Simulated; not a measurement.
# C2H7B2F: vertical spin-state energies, by script

Wanted for C2H7B2F: vertical spin-state energies.

All numbers are computed with the Python package of the program. Level of theory: r2SCAN/def2-SVPD.

## (1) The structure

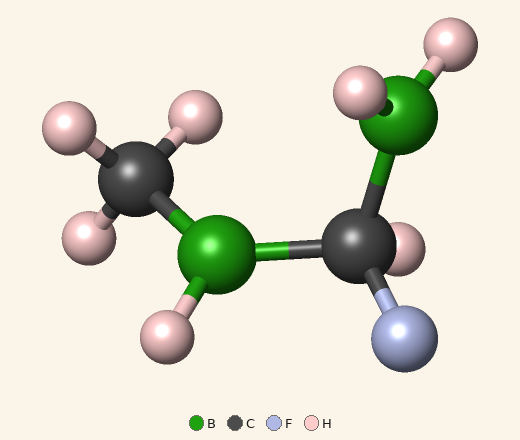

The structure that the script starts from, seen from a chosen angle (boron green, carbon dark grey, fluorine light blue, hydrogen pink).

The script holds or builds the structure itself.

## (2) Script

spin.py reads:

```python
"""Vertical spin-state energies of C2H7B2F."""

import dft as az

GEOMETRY = """
B     1.55820   -0.42890    0.91260
C    -0.02520   -0.80320    0.81410
F    -0.53600   -1.01040    2.07900
B    -0.79540    0.36070    0.10880
C    -0.67090    0.68940   -1.44520
H     1.83280    0.59270    1.50720
H     2.35880   -1.03540    0.36430
H    -0.08260   -1.72160    0.22420
H    -1.68520    0.95050    0.77450
H    -0.36450    1.75930   -1.50530
H     0.09800    0.04650   -1.85220
H    -1.61110    0.54540   -1.94800
"""


def main() -> None:
    molecule = az.Crystal.molecule()
    for line in GEOMETRY.strip().splitlines():
        symbol, *xyz = line.split()
        molecule = molecule.atom(symbol, [float(v) for v in xyz])

    calculation = (
        molecule.calculation()
        .basis(gaussian="def2-SVPD")
        .functional("r2scan")  # level of theory
        .scf(lower_state_search="light")  # control of the self-consistency loop
    )
    found = {}
    for unpaired in [0, 2]:
        r = calculation.spin("collinear", total=unpaired).run(threads=1, backend="cpu").report
        s = unpaired / 2
        found[unpaired] = r["free_energy_ev"]
        print(f"2S+1 = {unpaired + 1}: E = {found[unpaired]:.5f} eV, <S^2> = {abs(r['mean_field']['state']['spin_squared']):.3f} (pure state {s * (s + 1):.2f})")
    lowest = min(found, key=found.get)
    for unpaired, e in found.items():
        print(f"multiplicity {unpaired + 1}: {96.485332 * (e - found[lowest]):.1f} kJ/mol above the lowest")


if __name__ == "__main__":
    main()
```

## (3) Running it

Started as:

```bash
python spin.py
```

The program printed:

```text
2S+1 = 1: E = -6248.05794 eV, <S^2> = 0.000 (pure state 0.00)
2S+1 = 3: E = -6244.53912 eV, <S^2> = 2.008 (pure state 2.00)
multiplicity 1: 0.0 kJ/mol above the lowest
multiplicity 3: 339.5 kJ/mol above the lowest
```

Wall time 58 s (1 thread of Arm Neoverse V2, shared host); peak memory 0.42 GiB.

Lines on the test bed's own set-up are left out of the output.

## (4) What each run gave

The 2 runs, in the order started:

```
run  2S+1  energy from run 1 (eV)  <S²>  SCF cycles  CPU time (s)
  1     1                  0.0000  0.00          17            18
  2     3                  3.5188  2.01          53            40
```

## (5) Results

```
        quantity             value
   runs compared                 2
          lowest  run 1 (2S+1 = 1)
next above it by          3.519 eV
```

In order: multiplicity 1 (+0.00 eV) and multiplicity 3 (+3.52 eV), all at the one geometry. The geometry is a force-field or estimated start, not a minimum of this method, and the basis set is short of its limit. All parts are taken at fixed geometry, without zero-point energy.
